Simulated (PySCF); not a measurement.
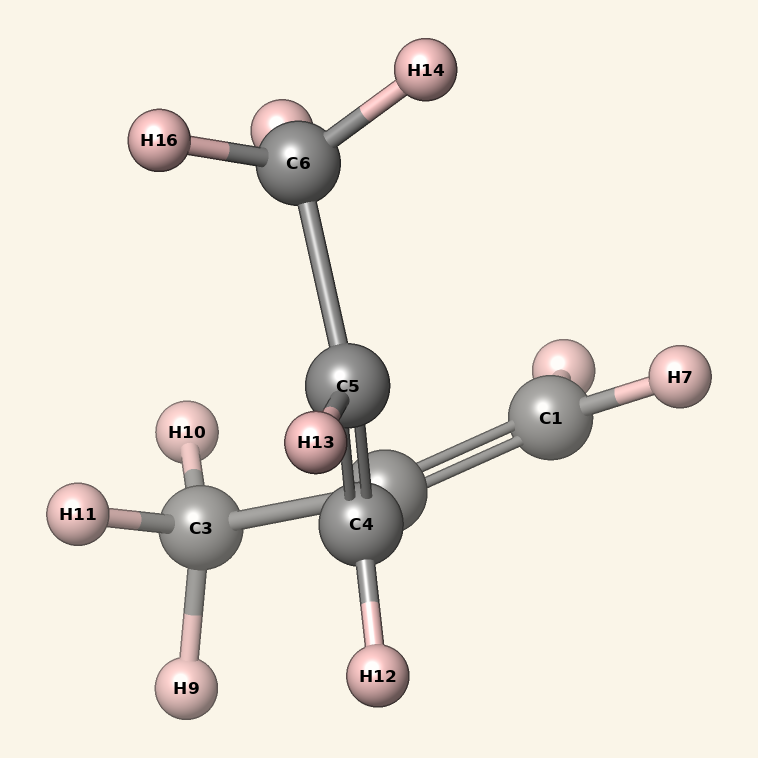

C2 lies behind C4. The molecule seen nearly along the C4–C2 bond, C4 in front. Distant atoms are faded towards the background colour. Geometry: a frame of a GFN2-xTB molecular-dynamics simulation, not a minimum.

**What is the torsion angle C5–C4–C2–C3? The sign is positive where the front bond must turn clockwise to cover the back bond.**

−106°, anticlinal.

The PBE0/pcSseg-1 NMR shielding run behind this (16 atoms in its input) took 39 s of wall time on one thread (processor not recorded).
